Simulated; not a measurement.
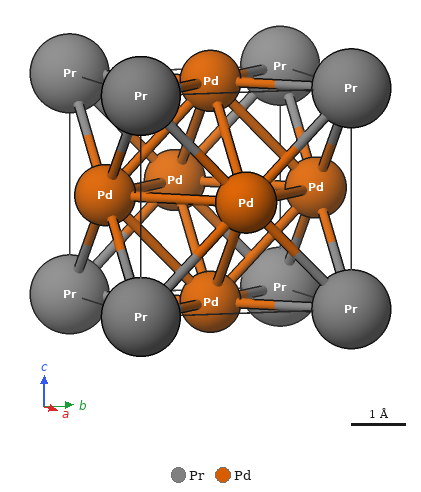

*The structure (ball-and-stick view of the cell of the calculation, seen slightly off an axis).*

## Single-point calculation of PrPd₃ (part 1 of 3)

The run: single-point calculation of PrPd₃ (Pm-3m, 4 atoms in the cell). Method and program: DFT, r2SCAN, plane waves, PAW, Ueff = 6 eV on Pr f.

The structure was built on a prototype by a generator; it need not be a known phase. The run did not end well.

### Input file
```yaml
crystal:
  lattice:
    - [4.1382967314, 0.0, 0.0]
    - [0.0, 4.1382967314, 0.0]
    - [0.0, 0.0, 4.1382967314]
  atoms:
    - { symbol: Pr, position: [0.0, 0.0, 0.0], spin: 2.0 }
    - { symbol: Pd, position: [0.0, 0.5, 0.5] }
    - { symbol: Pd, position: [0.5, 0.5, 0.0] }
    - { symbol: Pd, position: [0.5, 0.0, 0.5] }
basis:
  ecutwfc: 420
  ecutrho_ratio: 4
kpoints:
  mp_grid: { grid: [8, 8, 8] }
hamiltonian:
  xc: r2scan
  hubbard: { sites: [{ species: Pr, l: f, u_eff: 6.0 }] }
scf:
  occupations: { method: gaussian, width: 0.05 }
output:
  forces: true
  stress: true
magnetization:
  spin_polarized: true
```

Run on 4 threads of Intel Xeon (Granite Rapids), 64 GiB of memory available, shared host.

Run as:
```bash
dft run input.yaml --threads 4 --pin off --max-ram 8192MiB --backend cpu --events-out ev --progress --plain --runs-dir out
```

### Log
```
Warning: basis.ecutwfc = 420 eV is below the records' recommended 500 eV, and the density's cutoff is lower with it unless basis.ecutrho_ratio is high enough to keep the records' density cutoff: compare with a run at a higher cutoff
Warning: basis.ecutrho_ratio = 4 (ecutrho = 1680 eV) is below the records' recommended 2000 eV
Pr: projections on atomic orbitals take those of the free atom [Kr 4d10] 4f3 5s2 5p6 5d0 6s2, of charge +0.00 (hamiltonian.pseudopotentials.projection_atoms); the dataset's partial waves leave at most 1.4e-3 of an orbital's norm unspanned inside its sphere
Pd: projections on atomic orbitals take those of the free atom [Ar 3d10] 4s2 4p6 4d10, of charge +0.00 (hamiltonian.pseudopotentials.projection_atoms); the dataset's partial waves leave at most 1.0e-5 of an orbital's norm unspanned inside its sphere
band count auto-derived: 43, from the close of a first SCF at 42 (N_el = 67.0; filled up to band 34; 42 by the electrons, moments and atoms)
Engine: dft, x86_64-unknown-linux-gnu
Pseudopotentials: kind: paw
Pseudopotential: Pr, paw, valence charge 13, recommended cutoff 500 eV (meta_gga), Pr.paw
Pseudopotential: Pd, paw, valence charge 18, recommended cutoff 500 eV (meta_gga), Pd.paw
Functional definition: r2SCAN
  parameter k0 = 0.174
  parameter k1 = 0.065
  parameter a1 = 4.9479
  exchange = r2scan_x(k0 = k0, k1 = k1, a1 = a1)
  correlation = r2scan_c
Crystal: 4 atoms, lattice volume = 70.870 Å³
Basis set: ecut = 420 eV, 1357 PW (Γ), exchange–correlation on 120×120×120 points (64 copies of the dense FFT grid, shifted against one another)
Bands: 42, of which v1, the nominal top of the filled ones, is band 34 counted from 1 (33 counted from 0)
Symmetry: 48 space group operations
Space group: Pm-3m (ITA 221), of the structure as read, at distance tolerance 4.1e-5 Å
Magnetic group: BNS 221.92 (UNI 1594), of the structure as read, at distance tolerance 4.1e-5 Å
k-points: 35 of 512
Non-local potential: Pr, projectors of the file, l = 0: 3, l = 1: 2, l = 2: 2, l = 3: 3
Non-local potential: Pd, projectors of the file, l = 0: 2, l = 1: 2, l = 2: 2, l = 3: 1
PAW form: soft (Blöchl's): semilocal exchange-correlation on the pseudo side does not see the compensation charge
PAW frozen core: Pr, regenerated for the run's functional (the file was generated under x = pbe(κ = 0.804, μ = 0.2195149727645171), c = pbe(β = 0.06672455060314922))
PAW frozen core: Pd, regenerated for the run's functional (the file was generated under x = pbe(κ = 0.804, μ = 0.2195149727645171), c = pbe(β = 0.06672455060314922))
PAW one-centre angular grid: Pr, 2702 points (default); XC on 160 Gauss nodes
PAW one-centre angular grid: Pd, 590 points (default); XC on 160 Gauss nodes
Initial density: superposition of atomic densities (chi_scale 0.1, normalization cell, long waves kept (reshape's long-wave potential 0.00 eV rms))
Starting moments: Σ|m| = 2 μB on 1 of 4 sites
Initial wavefunctions: pseudopotential atomic-orbital guess
Functional: x = r2scan, c = r2scan; τ floored in thin density (d = 2e-4 eV/Å³)
```

Cost: the run behind this (4 atoms in its input) was stopped at its time limit after 35 s of wall time on 4 threads of Intel Xeon 6975P-C (Granite Rapids). The machine was shared, and the program was a development build.
